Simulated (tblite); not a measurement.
## Saddle-point search of C2H10BIn

System: C2H10BIn (InMe2(k2-BH4)).
Method: GFN2-xTB saddle search (eigenvector following) and harmonic vibrations, gas phase (tblite 0.8.0).

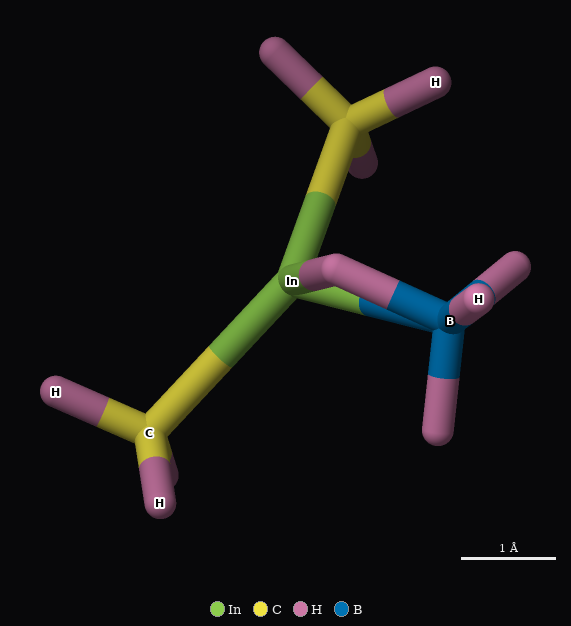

Fig. 1: The structure as given in the input (stick view, seen at a tilt). Sticks mark near contacts.

### The input
```
{"job": {"xc": "GFN2-xTB", "basis": "xTB", "kind": "saddle"}, "charge": 0, "multiplicity": 1}
In     0.284461     0.002074     0.176724
C     -0.275429    -0.536500     2.279478
H     -0.207577    -1.619309     2.379145
H     -1.292329    -0.207865     2.475973
H      0.409835    -0.065814     2.982833
C      2.012077    -0.733904    -1.054247
H      1.858058    -0.427727    -2.086866
H      2.084499    -1.819180    -0.992791
H      2.929358    -0.289435    -0.669889
B     -1.619661     1.103912    -1.127551
H     -2.237008     0.532984    -0.262647
H     -2.129438     2.116601    -1.461698
H     -1.321162     0.376178    -2.034945
H     -0.495684     1.567986    -0.603517
```

The first line tells a small driver script what to run in tblite; the rest is the geometry in Å.

Run on 1 CPU thread, shared host.

Command:
```bash
OMP_NUM_THREADS=1 python <driver script> task.json out
```

### What the program printed
```
step      E/eV     max force
  0    -320.07207   0.0418
  1    -320.07901   0.0614
  2    -320.07975   0.1360
  3    -320.08083   0.0339
  4    -320.08152   0.0471
  5    -320.08157   0.0490
  6    -320.08187   0.0401
  7    -320.08148   0.1241
  8    -320.08207   0.0140
  9    -320.08218   0.0312
 10    -320.08230   0.0242
 11    -320.08236   0.0499
 12    -320.08240   0.0158
 13    -320.08247   0.0222
 14    -320.08253   0.0234
 15    -320.08257   0.0183
 16    -320.08261   0.0206
 17    -320.08258   0.0384
 18    -320.08265   0.0073
 19    -320.08265   0.0032
lowest wavenumbers (cm-1): -174.4 19.1 39.6 84.0 92.7 113.9
```

### Trajectory as extended XYZ (Å, eV, eV/Å), 7 of the 12 frames kept, from step=0 to step=19
```
14
Properties=species:S:1:pos:R:3:forces:R:3 step=0 energy=-320.07207
In    0.2845    0.0021    0.1767    0.0070  -0.0140  -0.0200
C    -0.2754   -0.5365    2.2795    0.0390   0.0000   0.0150
H    -0.2076   -1.6193    2.3791   -0.0050  -0.0010   0.0080
H    -1.2923   -0.2079    2.4760   -0.0260   0.0130   0.0060
H     0.4098   -0.0658    2.9828   -0.0110  -0.0080  -0.0070
C     2.0121   -0.7339   -1.0542   -0.0050   0.0160   0.0070
H     1.8581   -0.4277   -2.0869    0.0100  -0.0080  -0.0110
H     2.0845   -1.8192   -0.9928   -0.0210   0.0180   0.0060
H     2.9294   -0.2894   -0.6699   -0.0030  -0.0140  -0.0240
B    -1.6197    1.1039   -1.1276    0.0010  -0.0050   0.0000
H    -2.2370    0.5330   -0.2626   -0.0070  -0.0160  -0.0200
H    -2.1294    2.1166   -1.4617    0.0110   0.0020   0.0030
H    -1.3212    0.3762   -2.0349    0.0300  -0.0110   0.0140
H    -0.4957    1.5680   -0.6035   -0.0200   0.0260   0.0220
14
Properties=species:S:1:pos:R:3:forces:R:3 step=3 energy=-320.08083
In    0.2936    0.0107    0.1926    0.0020  -0.0040  -0.0050
C    -0.2734   -0.5230    2.2963   -0.0010  -0.0070   0.0200
H    -0.2856   -1.6095    2.3870   -0.0030   0.0290   0.0020
H    -1.2630   -0.1216    2.5068    0.0210  -0.0080  -0.0020
H     0.4520   -0.1102    2.9962   -0.0190  -0.0120  -0.0140
C     1.9955   -0.7144   -1.0774    0.0100  -0.0050   0.0010
H     1.8431   -0.3686   -2.0979    0.0040  -0.0040   0.0080
H     2.0176   -1.8040   -1.0533   -0.0040   0.0230  -0.0010
H     2.9365   -0.3261   -0.6900   -0.0140  -0.0100  -0.0140
B    -1.5976    1.0758   -1.1248    0.0020  -0.0060  -0.0080
H    -2.2596    0.4725   -0.3179    0.0110   0.0000  -0.0150
H    -2.1207    2.0605   -1.5170    0.0130  -0.0110   0.0030
H    -1.1854    0.3618   -2.0043   -0.0040   0.0170   0.0290
H    -0.5531    1.5960   -0.4963   -0.0180  -0.0040  -0.0040
14
Properties=species:S:1:pos:R:3:forces:R:3 step=6 energy=-320.08187
In    0.2993    0.0122    0.1996    0.0010   0.0000   0.0000
C    -0.2721   -0.5081    2.3063   -0.0020  -0.0010   0.0060
H    -0.3660   -1.5909    2.3856    0.0000   0.0080   0.0000
H    -1.2259   -0.0365    2.5345    0.0080  -0.0030  -0.0010
H     0.4910   -0.1602    3.0004   -0.0060  -0.0040  -0.0050
C     1.9959   -0.6992   -1.0854    0.0210  -0.0080  -0.0150
H     1.8737   -0.2833   -2.0846    0.0080  -0.0160   0.0350
H     1.9663   -1.7884   -1.1309    0.0040   0.0390  -0.0010
H     2.9481   -0.3807   -0.6622   -0.0330  -0.0140  -0.0180
B    -1.5945    1.0490   -1.1256    0.0000   0.0000   0.0000
H    -2.2607    0.4334   -0.3328    0.0000   0.0000   0.0000
H    -2.1269    2.0206   -1.5357    0.0000  -0.0010   0.0000
H    -1.1500    0.3412   -1.9932    0.0000   0.0000   0.0000
H    -0.5783    1.5908   -0.4761    0.0000   0.0000   0.0000
14
Properties=species:S:1:pos:R:3:forces:R:3 step=10 energy=-320.08230
In    0.3004    0.0162    0.2002    0.0000   0.0000   0.0000
C    -0.2683   -0.4971    2.3094    0.0000   0.0010  -0.0030
H    -0.4306   -1.5723    2.3743   -0.0010  -0.0040   0.0000
H    -1.1863    0.0300    2.5606   -0.0030   0.0030   0.0010
H     0.5265   -0.2101    2.9950    0.0040   0.0010   0.0030
C     2.0003   -0.6884   -1.0841    0.0120  -0.0060  -0.0090
H     1.9180   -0.2153   -2.0612    0.0040  -0.0110   0.0210
H     1.9299   -1.7710   -1.1908    0.0030   0.0240   0.0010
H     2.9531   -0.4319   -0.6233   -0.0190  -0.0070  -0.0110
B    -1.6004    1.0294   -1.1285    0.0000   0.0000   0.0000
H    -2.2605    0.4126   -0.3314    0.0000   0.0000   0.0000
H    -2.1432    1.9921   -1.5460    0.0000   0.0000   0.0000
H    -1.1487    0.3198   -1.9912    0.0000   0.0000   0.0000
H    -0.5902    1.5860   -0.4830    0.0000   0.0000   0.0000
14
Properties=species:S:1:pos:R:3:forces:R:3 step=12 energy=-320.08240
In    0.3005    0.0173    0.2001    0.0000   0.0000   0.0000
C    -0.2670   -0.4941    2.3101    0.0030   0.0030  -0.0100
H    -0.4488   -1.5660    2.3713   -0.0030  -0.0150  -0.0010
H    -1.1737    0.0484    2.5682   -0.0120   0.0090   0.0020
H     0.5361   -0.2250    2.9927    0.0130   0.0040   0.0080
C     2.0017   -0.6854   -1.0834    0.0020  -0.0010  -0.0010
H     1.9317   -0.1967   -2.0532    0.0010  -0.0010   0.0030
H     1.9202   -1.7648   -1.2078    0.0000   0.0040   0.0000
H     2.9536   -0.4472   -0.6124   -0.0030  -0.0010  -0.0020
B    -1.6025    1.0240   -1.1295    0.0000   0.0000   0.0000
H    -2.2608    0.4069   -0.3311    0.0000   0.0000   0.0000
H    -2.1481    1.9842   -1.5487    0.0000   0.0000   0.0000
H    -1.1492    0.3139   -1.9910    0.0000   0.0000   0.0000
H    -0.5938    1.5844   -0.4854    0.0000   0.0000   0.0000
14
Properties=species:S:1:pos:R:3:forces:R:3 step=15 energy=-320.08257
In    0.3015    0.0208    0.2005    0.0000   0.0000   0.0000
C    -0.2647   -0.4859    2.3120   -0.0030  -0.0040   0.0110
H    -0.5154   -1.5456    2.3585    0.0030   0.0180   0.0010
H    -1.1315    0.1097    2.5933    0.0140  -0.0100  -0.0030
H     0.5656   -0.2809    2.9858   -0.0140  -0.0040  -0.0100
C     2.0064   -0.6756   -1.0817   -0.0070   0.0030   0.0050
H     1.9639   -0.1511   -2.0338   -0.0010   0.0070  -0.0100
H     1.9003   -1.7467   -1.2472   -0.0020  -0.0130  -0.0020
H     2.9557   -0.4788   -0.5882    0.0100   0.0030   0.0070
B    -1.6075    1.0077   -1.1319    0.0000   0.0000   0.0000
H    -2.2599    0.3894   -0.3292    0.0000   0.0000   0.0000
H    -2.1621    1.9605   -1.5562    0.0000   0.0000   0.0000
H    -1.1491    0.2965   -1.9899    0.0000   0.0000   0.0000
H    -0.6032    1.5800   -0.4921    0.0000   0.0000   0.0000
14
Properties=species:S:1:pos:R:3:forces:R:3 step=19 energy=-320.08265
In    0.3019    0.0233    0.2007    0.0000   0.0000   0.0000
C    -0.2619   -0.4792    2.3139    0.0000   0.0000   0.0000
H    -0.5518   -1.5285    2.3540    0.0000  -0.0010   0.0000
H    -1.1029    0.1451    2.6090    0.0000   0.0000   0.0000
H     0.5817   -0.3116    2.9806    0.0010   0.0000   0.0000
C     2.0090   -0.6693   -1.0806    0.0010  -0.0010  -0.0010
H     1.9937   -0.1112   -2.0147    0.0000  -0.0010   0.0020
H     1.8786   -1.7314   -1.2853    0.0010   0.0030   0.0000
H     2.9555   -0.5139   -0.5663   -0.0020  -0.0010  -0.0010
B    -1.6116    0.9959   -1.1340    0.0000   0.0000   0.0000
H    -2.2604    0.3769   -0.3289    0.0000   0.0000   0.0000
H    -2.1720    1.9435   -1.5622    0.0000   0.0000   0.0000
H    -1.1491    0.2839   -1.9894    0.0000   0.0000   0.0000
H    -0.6108    1.5766   -0.4967    0.0000   0.0000   0.0000
```

### Summary

| quantity | value |
| --- | --- |
| outcome | converged |
| total energy | −320.0827 eV |
| point group | Cs |
| wall time | 4 s |
| peak memory | 0.19 GiB |

Hardware: one thread of Arm Neoverse V1. The machine was shared with other jobs.
